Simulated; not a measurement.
# The stack of 1T-CdI2 under bismuthene, shifted by two thirds of the diagonal between two gates, part 3 of 3

How do the bands of the stack of 1T-CdI2 under bismuthene, shifted by two thirds of the diagonal follow a displacement field between two gates?

Plane-wave DFT, PBE-D3(BJ), built-in PAW.

So far. Step 7 (Gated layer, displacement field 3.62 V/nm): There is no gap.

## (8) Gated layer, displacement field -1.81 V/nm

The input, input.yaml:

```yaml
crystal:
  lattice:
    - [4.2519084768, 0.0, 0.0]
    - [-2.1259542384, 3.6822607554, 0.0]
    - [0.0, 0.0, 46.511482459]
  atoms:
    - { symbol: I, position: [0.6666666667, 0.3333333333, 0.4009762539] }
    - { symbol: Cd, position: [0.0, 0.0, 0.4382015057] }
    - { symbol: I, position: [0.3333333333, 0.6666666667, 0.4756965647] }
    - { symbol: Bi, position: [0.3333333333, 0.6666666667, 0.5611626477] }
    - { symbol: Bi, position: [0.0, 0.0, 0.5990237461] }
  periodic: [true, true, false]
  symmetry: { detect: true }
kpoints:
  mp_grid: { grid: [42, 42, 1] }
  band_path:
    path: [[0, 0, 0], [0.5, 0, 0], [0.33333333, 0.33333333, 0], [0, 0, 0]]
    npoints: 16
hamiltonian:
  xc: pbe
  dispersion: d3bj
scf:
  occupations: { method: fermi_dirac, width: 0.02585 }
  convergence: { dr2_threshold: 1.0e-10 }
output:
  forces: true
  eigenvalues: true
  dos: { projected: true, e_range: [-3, 3], de: 0.01 }
  write_potential: true
  write_density: true
  volumetric_format: npy
  elf: true
external_charges:
  - { charge: 0, barrier: 10, axis: 3, height: 31.361, sigma: 0.25 }
  - { charge: 0.015657, axis: 3, height: 32.861, sigma: 0.5 }
  - { charge: 0, barrier: 10, axis: 3, height: 15.15, sigma: 0.25 }
  - { charge: -0.015657, axis: 3, height: 13.65, sigma: 0.5 }
```

Command:

```
$ dft run input.yaml --threads 4 --pin off --max-ram 12288MiB --backend cpu --events-out ev --progress --plain --runs-dir out
```

Numbers of over 12 decimals in the logs are rounded to 6 here.

The program printed:

```text
[...]
Crystal: 5 atoms, lattice volume = 728.213 Å³
Basis set: ecut = 420 eV, 14165 PW (Γ), exchange–correlation on 60×60×640 points (8 copies of the dense FFT grid, shifted against one another)
Bands: 51, of which v1, the nominal top of the filled ones, is band 42 counted from 1 (41 counted from 0)
Symmetry: 6 space group operations
[...]
k-points: 169 of 1764 (time reversal used)
[...]
--- Band table (eV; the first three rows and the last of 169) ---
  k-point 0: bands = [... 38 lower, -6.1885, -5.0710, -4.0195, -4.0195, -3.5590, -2.9399, -1.6279, -1.4971, ... 5 higher]
  k-point 1: bands = [... 38 lower, -6.1878, -5.0675, -4.1545, -4.0341, -3.4604, -2.8936, -1.6037, -1.5296, ... 5 higher]
  k-point 2: bands = [... 38 lower, -6.1865, -5.0583, -4.4126, -4.0764, -3.3077, -2.7655, -1.6278, -1.5199, ... 5 higher]
  k-point 168: bands = [... 38 lower, -7.0055, -6.7897, -6.2823, -6.1032, -3.1428, -2.9938, -1.2090, -1.1901, ... 5 higher]
[key lines of the parts left out:]
SCF converged after 15 iterations
Free energy (F): -48076.249249 eV
Fermi energy:    -3.902903 eV
```

The job ended after 6.4 min (4 threads of Arm Neoverse V1, shared host; peak memory 4 GiB).

The gap, the smaller of path and mesh, is 0.262 eV.

## (9) The series together

This step: plane-wave DFT, PBE-D3(BJ), built-in PAW; response to a displacement field between two gates.

The potential behind each gate is read from every run and counted from the uncharged case.

Numbers from this step:

| Item | Value |
| --- | --- |
| electrostatic distance between the gates | 8.191 Å |
| geometric distance between the gates | 19.21 Å |

Electron's potential behind the upper gate less behind the lower, less the value without field. Table of step of the electron's potential energy between the gates by displacement field D/eps0:

```tsv
displacement field D/eps0 (V/nm)	step of the electron's potential energy between the gates (eV)
-1.81	-1.55
0.00	0
0.90	0.741
1.81	1.47
2.71	2.19
3.62	2.90
```

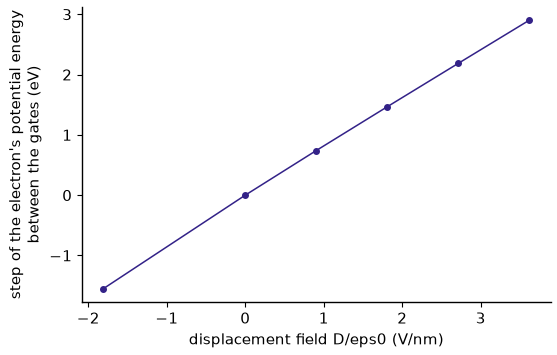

Step of the electron's potential energy between the gates against displacement field D/eps0.

The smaller of the gaps on the path and on the k-mesh, counted as 0 under 0.03 eV. Gap against displacement field D/eps0:

```tsv
displacement field D/eps0 (V/nm)	gap (eV)
-1.81	0.262
0.00	0.0828
0.90	0
1.81	0
2.71	0
3.62	0
```

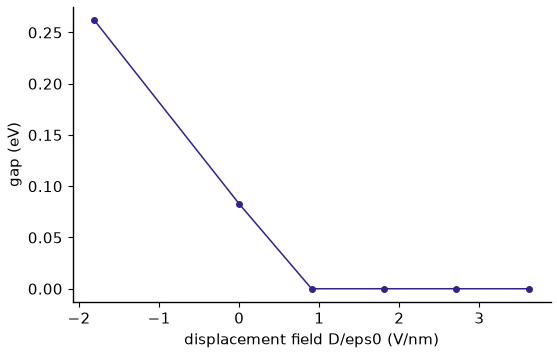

Gap against displacement field D/eps0.

By hand: 3.62 V/nm over the 19.21 Å between the sheets would give 6.95 V in vacuum; the run has 2.90 V, as over 8.02 Å.

## (10) Varying the input

This step: plane-wave DFT, PBE-D3(BJ), built-in PAW.

A run with a changed input: it repeats the earlier run at 0.905 V/nm with kpoints.mp_grid.grid from [42, 42, 1] to [34, 34, 1].

input.yaml, the sections that differ from step 8:

```yaml
kpoints:
  mp_grid: { grid: [34, 34, 1] }
  band_path:
    path: [[0, 0, 0], [0.5, 0, 0], [0.33333333, 0.33333333, 0], [0, 0, 0]]
    npoints: 16
output:
  forces: true
  eigenvalues: true
  write_potential: true
  write_density: true
  volumetric_format: npy
external_charges:
  - { charge: 0, barrier: 10, axis: 3, height: 31.361, sigma: 0.25 }
  - { charge: -0.007828, axis: 3, height: 32.861, sigma: 0.5 }
  - { charge: 0, barrier: 10, axis: 3, height: 15.15, sigma: 0.25 }
  - { charge: 0.007828, axis: 3, height: 13.65, sigma: 0.5 }
# crystal, hamiltonian, scf: as in step 8
```

The program printed:

```text
[...]
Crystal: 5 atoms, lattice volume = 728.213 Å³
Basis set: ecut = 420 eV, 14165 PW (Γ), exchange–correlation on 60×60×640 points (8 copies of the dense FFT grid, shifted against one another)
Bands: 51, of which v1, the nominal top of the filled ones, is band 42 counted from 1 (41 counted from 0)
Symmetry: 6 space group operations
[...]
k-points: 114 of 1156 (time reversal used)
[...]
SCF iter  15: F=-48076.259475 eV  HF=-48076.259475 eV  |F-HF|=1.13e-9  |Δ(HF+E_count)|=  6.91e-10  Δρ=4.84e-8  dr2=2.29e-11  ethr=1.00e-12  ⟨swp⟩=26.5  Hψ=51954  notcnv=0
SCF 1 converged in 15 iterations: F = -48076.259475 eV  dr2 = 2.29e-11
[...]
SCF converged after 15 iterations
Free energy (F): -48076.259475 eV
[...]
Internal energy: -48076.258543 eV  (E = F + TS)
E sigma→0 (E₀):  -48076.259009 eV
Entropy (-TS):   -0.000932 eV (-0.186 meV/atom)
Fermi energy:    -3.849456 eV
[...]
--- Forces (eV/Å), atoms and charges each counted from 1 ---
  atom   1  I      0.00000000    -0.00000000    -0.00779986
  atom   2  Cd     0.00000000     0.00000000     0.03213644
  atom   3  I      0.00000000     0.00000000    -0.01313445
  atom   4  Bi     0.00000000     0.00000000     0.00300187
  atom   5  Bi     0.00000000    -0.00000000    -0.02535102
  external charge   1     0.00000000     0.00000000     0.02335171
  external charge   2     0.00000000     0.00000000    -0.00035475
  external charge   3     0.00000000     0.00000000    -0.01220341
  external charge   4     0.00000000     0.00000000     0.00035383
  max |Σ_I F_I| component, the external charges' with the atoms': 3.54e-7 eV/Å
--- Band table (eV; the first three rows and the last of 114) ---
  k-point 0: bands = [... 38 lower, -6.2594, -4.8966, -3.8463, -3.8463, -3.4877, -2.8908, -1.6915, -1.3221, ... 5 higher]
  k-point 1: bands = [... 38 lower, -6.2581, -4.8906, -4.0390, -3.8684, -3.3798, -2.7919, -1.6523, -1.3729, ... 5 higher]
  k-point 2: bands = [... 38 lower, -6.2560, -4.8749, -4.3746, -3.9318, -3.2439, -2.5666, -1.5522, -1.4844, ... 5 higher]
  k-point 113: bands = [... 38 lower, -7.0325, -6.8732, -6.1179, -5.9377, -3.2059, -2.8039, -1.0939, -0.9738, ... 5 higher]
```

Elapsed: 4.4 min, on 4 threads; peak memory 3 GiB; 18 min of CPU time.

```tsv
quantity	this run	earlier run	difference
potential beyond the upper barrier and gate, less the barrier, from the Fermi level (eV)	4.183	4.184	-0.0013
```

Nothing in the table moves by 0.01 in its unit.

The change did no harm here.

## (11) The same run with other settings: scf.lower_state_search = "standard"

Another changed input: it repeats the earlier run at 0.905 V/nm with scf.lower_state_search to standard.

input.yaml: that of step 10 with these lines changed.

```diff
@@ -14,3 +14,3 @@
 kpoints:
-  mp_grid: { grid: [34, 34, 1] }
+  mp_grid: { grid: [42, 42, 1] }
   band_path:
@@ -24,2 +24,3 @@
   convergence: { dr2_threshold: 1.0e-10 }
+  lower_state_search: standard
 output:
```

The program printed:

```text
[...]
Crystal: 5 atoms, lattice volume = 728.213 Å³
Basis set: ecut = 420 eV, 14165 PW (Γ), exchange–correlation on 60×60×640 points (8 copies of the dense FFT grid, shifted against one another)
Bands: 51, of which v1, the nominal top of the filled ones, is band 42 counted from 1 (41 counted from 0)
Symmetry: 6 space group operations
[...]
k-points: 169 of 1764 (time reversal used)
[...]
SCF iter  15: F=-48076.259467 eV  HF=-48076.259467 eV  |F-HF|=5.60e-10  |Δ(HF+E_count)|=  8.22e-10  Δρ=5.70e-8  dr2=5.19e-11  ethr=1.00e-12  ⟨swp⟩=25.7  Hψ=80314  notcnv=0
SCF 1 converged in 15 iterations: F = -48076.259467 eV  dr2 = 5.19e-11
[...]
SCF converged after 15 iterations
Free energy (F): -48076.259467 eV
[...]
Internal energy: -48076.258539 eV  (E = F + TS)
E sigma→0 (E₀):  -48076.259003 eV
Entropy (-TS):   -0.000928 eV (-0.186 meV/atom)
Fermi energy:    -3.850217 eV
[...]
--- Forces (eV/Å), atoms and charges each counted from 1 ---
  atom   1  I     -0.00000000    -0.00000000    -0.00782415
  atom   2  Cd     0.00000000     0.00000000     0.03224872
  atom   3  I     -0.00000000     0.00000000    -0.01322685
  atom   4  Bi     0.00000000     0.00000000     0.00321210
  atom   5  Bi     0.00000000    -0.00000000    -0.02555785
  external charge   1     0.00000000     0.00000000     0.02335180
  external charge   2     0.00000000     0.00000000    -0.00035475
  external charge   3     0.00000000     0.00000000    -0.01220364
  external charge   4     0.00000000     0.00000000     0.00035383
  max |Σ_I F_I| component, the external charges' with the atoms': 7.86e-7 eV/Å
--- Band table (eV; the first three rows and the last of 169) ---
  k-point 0: bands = [... 38 lower, -6.2598, -4.8963, -3.8458, -3.8458, -3.4877, -2.8907, -1.6919, -1.3216, ... 5 higher]
  k-point 1: bands = [... 38 lower, -6.2589, -4.8923, -3.9828, -3.8603, -3.4075, -2.8243, -1.6661, -1.3555, ... 5 higher]
  k-point 2: bands = [... 38 lower, -6.2571, -4.8813, -4.2410, -3.9027, -3.2938, -2.6581, -1.5930, -1.4424, ... 5 higher]
  k-point 168: bands = [... 38 lower, -7.0287, -6.8781, -6.0967, -5.9601, -3.2057, -2.8118, -1.0583, -1.0005, ... 5 higher]
```

It took 6.4 min on 4 threads; peak memory 4 GiB.

This step gave:

```yaml
energy_at_zero_smearing: -48076.2590 eV
potential_beyond_the_upper_barrier_and_gate_less_the_barrier_from_the_fermi_level: 4.184 eV
```

Electronic bands along the path, in eV, zero at the Fermi level:

```tsv
point	band 39	band 40	band 41	band 42	band 43	band 44	band 45	band 46
Γ	-2.41	-1.05	0.00	0.00	0.36	0.96	2.16	2.53
M	-2.90	-2.63	-1.92	-1.52	0.03	1.32	1.86	2.80
K	-3.18	-3.03	-2.25	-2.11	0.64	1.04	2.79	2.85
Γ	-2.41	-1.05	0.00	0.00	0.36	0.96	2.16	2.53
```

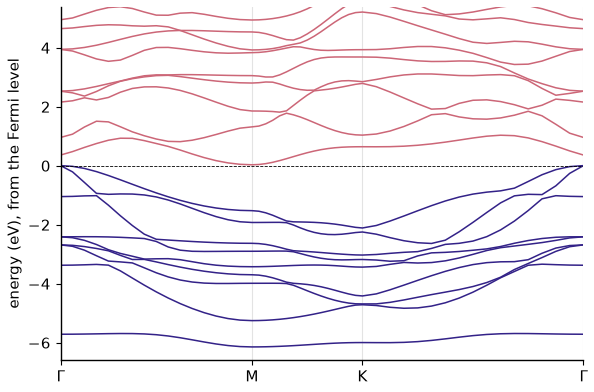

Electronic bands along the path; lines of filled and empty bands in two colours.

```tsv
quantity	this run	earlier run	difference
potential beyond the upper barrier and gate, less the barrier, from the Fermi level (eV)	4.184	4.184	0
```

Nothing in the table moves by 0.01 in its unit.

## (12) Outcome

```yaml
gap_with_uncharged_gates: 0.0828 eV
electrostatic_distance_between_the_gates: 8.19 Å
geometric_distance_between_the_gates: 19.2 Å
gap_at_3p62_v_nm: none
```

**Reading.** The gap of 0.08 eV is closed at 3.6 V/nm. The layers screen the field: the voltage is that of a vacuum gap 11.0 Å narrower than the real distance. The gates are charged sheets behind model barriers, not atoms. Gaps are the smaller of those on the path and on the mesh; band edges between these points would make them smaller still. Spin-orbit coupling is left out, which matters for the bands of elements this heavy.

[Logs are printed without paths, hosts, clocks, repeated set-up lines and the standing remarks that a program may print on its own settings, such as how far it seeks lower states.]

[Hosts, paths, dates, database ids (printed as entryN), source tags and the programs' standing remarks are cut or masked in the printed files.]

[Maps of the electrostatic potential energy from the program leave out the sawtooth potential of an applied field or a dipole correction, so their vacuum need not be flat; planar profiles and work functions include it.]
